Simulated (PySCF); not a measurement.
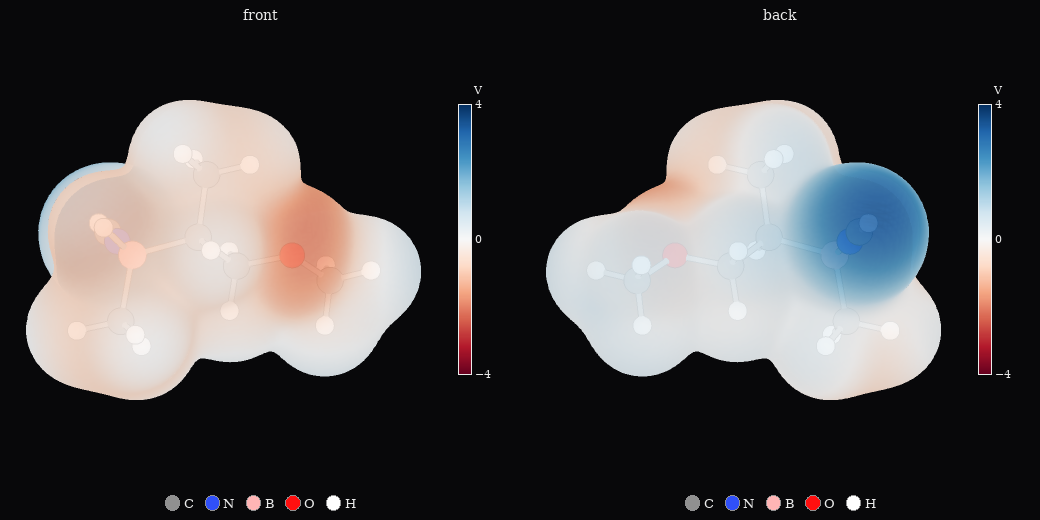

The picture shows: C6H14BNO. The molecular electrostatic potential painted on the density surface at 0.002 e/bohr³, seen from the front and from behind; red is negative and blue positive.

Geometry: GFN2-xTB.

These are results of PBE0/pcSseg-1, SCF density, gas phase, non-relativistic in PySCF 2.14.0, not measurements.

Input file:

```
{"job": {"kind": "nmr", "xc": "PBE0", "basis": "pcSseg-1"}, "charge": 0, "multiplicity": 1}
C     -2.101571    -1.113286    -1.714414
N     -1.928999    -0.319436    -0.901969
B     -1.641819     0.629829     0.153651
C     -2.169994    -0.053622     1.545287
C     -0.006467     0.901075     0.108997
C      0.428568     1.618660    -1.168886
C      0.823297    -0.366615     0.290768
O      2.187479    -0.021487     0.449763
C      3.016198    -1.132830     0.625839
H     -2.270465    -1.834357    -2.462052
H     -2.242050     1.620278    -0.120531
H     -3.253304    -0.149213     1.559692
H     -1.752599    -1.043775     1.712440
H     -1.887625     0.570315     2.387839
H      0.233376     1.552694     0.953330
H      0.192217     1.021848    -2.049696
H      1.502246     1.792731    -1.151492
H     -0.078732     2.575916    -1.258142
H      0.488144    -0.923814     1.178635
H      0.715637    -1.029932    -0.585714
H      4.028671    -0.755878     0.759655
H      2.723902    -1.714848     1.510955
H      2.989137    -1.797271    -0.249649
```

Command:

```sh
OMP_NUM_THREADS=1 python probes_run.py task.json out
```

Which sites attract a positive test charge, and which a negative one?

Answer. A positive charge is drawn to the negative regions and a negative charge to the positive ones. The most negative region (about −1.9 V) lies over O8, the most positive (about +3.2 V) over H10. O8 is a likely acceptor of a hydrogen bond.

How polar is the molecule by this calculation?

Answer. Its dipole moment is 5.79 D.

Time and hardware: the PBE0/pcSseg-1 NMR shielding run behind this (23 atoms in its input) took 57 s of wall time on one thread of Arm Neoverse V2, with a peak memory of 0.94 GiB. The host was shared with other jobs, which can slow a run.
